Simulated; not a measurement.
## Errors in the atomisation enthalpy at 298 K

10 molecules with two or more fluorines; the atomisation enthalpy at 298 K in kJ/mol, computed less measured. Shapes, held fixed at every level: PBE0-D4/def2-TZVP. Flexible molecules stand in one conformer, not always the lowest. Thermal terms are harmonic and unscaled (PBE0-D4/def2-TZVP); the spin-orbit lowering of the free atoms is taken from their spectra. Programs: an electronic-structure code. Measured values: Active Thermochemical Tables, CRC Handbook of Chemistry and Physics, NIST-JANAF tables.

Levels: A = SPW92/def2-TZVPP; B = r2SCAN-D4/def2-TZVPP; C = r2SCAN0-D4/def2-TZVPP; D = wB97X-V/def2-TZVPP.

```json
{"molecule": "BBrF2 (SMILES FB(F)Br)", "from tabulated heats": "1661", "A": "+297", "B": "+23", "C": "-27", "D": "-8"}
{"molecule": "CHF3 (trifluoromethane)", "from tabulated heats": "1869", "A": "+420", "B": "+11", "C": "-57", "D": "+4"}
{"molecule": "SiH2F2 (SMILES F[SiH2]F)", "from tabulated heats": "1836", "A": "+198", "B": "-32", "C": "-69", "D": "-23"}
{"molecule": "SF4 (sulfur tetrafluoride)", "from tabulated heats": "1358", "A": "+506", "B": "+38", "C": "-77", "D": "+10"}
{"molecule": "SiF4 (silicon tetrafluoride)", "from tabulated heats": "2382", "A": "+330", "B": "-26", "C": "-98", "D": "-36"}
{"molecule": "C2ClF3 (chlorotrifluoroethylene)", "from tabulated heats": "2299", "A": "+617", "B": "+39", "C": "-66", "D": "+12"}
{"molecule": "C2Br2F4 (1,2-dibromotetrafluoroethane)", "from tabulated heats": "2764", "A": "+783", "B": "+65", "C": "-66", "D": "+29"}
{"molecule": "C2Cl4F2 (1,1,1,2-tetrachloro-2,2-difluoroethane)", "from tabulated heats": "2568", "A": "+744", "B": "+84", "C": "-22", "D": "+58"}
{"molecule": "C2H3F3O (2,2,2-trifluoroethanol)", "from tabulated heats": "3463", "A": "+719", "B": "+15", "C": "-90", "D": "+6"}
{"molecule": "C3H3F3 (3,3,3-trifluoropropene)", "from tabulated heats": "3657", "A": "+717", "B": "+33", "C": "-64", "D": "+15"}
```

Q: Which level does best on this set, which worst, and which err to one side?

A: 
```csv
level,kind,mean error,mean absolute error,worst case
SPW92/def2-TZVPP,LDA,+533.1,533.1,C2Br2F4
r2SCAN-D4/def2-TZVPP,meta-GGA,+25.0,36.6,C2Cl4F2
r2SCAN0-D4/def2-TZVPP,global hybrid,-63.6,63.6,SiF4
wB97X-V/def2-TZVPP,range-separated hybrid,+6.7,20.1,C2Cl4F2
```

On this set wB97X-V/def2-TZVPP has the smallest mean absolute error and SPW92/def2-TZVPP the largest. SPW92/def2-TZVPP is too high in 10 of 10; r2SCAN-D4/def2-TZVPP is too high in 8 of 10; r2SCAN0-D4/def2-TZVPP is too low in 10 of 10; wB97X-V/def2-TZVPP is too high in 7 of 10. The heats of C2ClF3, C2H3F3O, C3H3F3 come from older tables and can be uncertain by 10 kJ/mol or more. The molecules' own spin-orbit binding is left out, so errors for heavy halides read too negative. The tabulated values of BBrF2, SiH2F2, SF4, SiF4, C2Br2F4, C2Cl4F2 are in doubt (older tables, estimates, or at odds with other calculations) and kept here. Over the 4 molecules whose values aren't doubted the mean absolute errors are A 618.2; B 24.5; C 69.2; D 9.2. Relativity is left out for Br. The set is small.

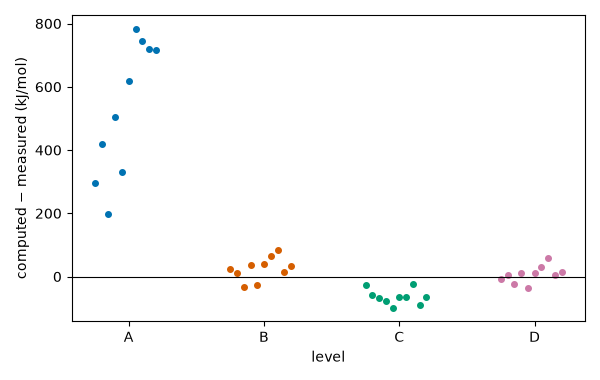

Errors of each level, one point a molecule.

Timing: 50 timed runs behind this (inputs of 4 to 9 atoms) took 0.3 s to 2.3 min of wall time each (median 3.3 s), on 1 to 4 threads of various AMD EPYC, Arm Neoverse and Intel Xeon processors (where recorded), plus one NVIDIA H100 GPU for 10 of the runs. Among them: r2SCAN0-D4/def2-TZVPP single point (10 runs), 1.1 to 5.5 s each on 2 to 4 threads, plus one NVIDIA H100 GPU for 2 of the runs; r2SCAN-D4/def2-TZVPP single point (10 runs), 1.1 to 5.5 s each on 2 to 4 threads, plus one NVIDIA H100 GPU for 2 of the runs; wB97X-V/def2-TZVPP single point (10 runs), 1.4 to 8.5 s each on 2 to 4 threads, plus one NVIDIA H100 GPU for 2 of the runs; PBE0-D4/def2-TZVP vibrational analysis (9 runs), 4.1 s to 1.7 min each on 2 to 4 threads, plus one NVIDIA H100 GPU for 2 of the runs. Launch command of the longest: `dft run in.yaml --threads 1 --pin off --max-ram 2610MiB --events-out events.jsonl --progress --plain --runs-dir runs`. Each time covers all that its run computed. Some hosts and some GPUs were shared, and the program was a development build.
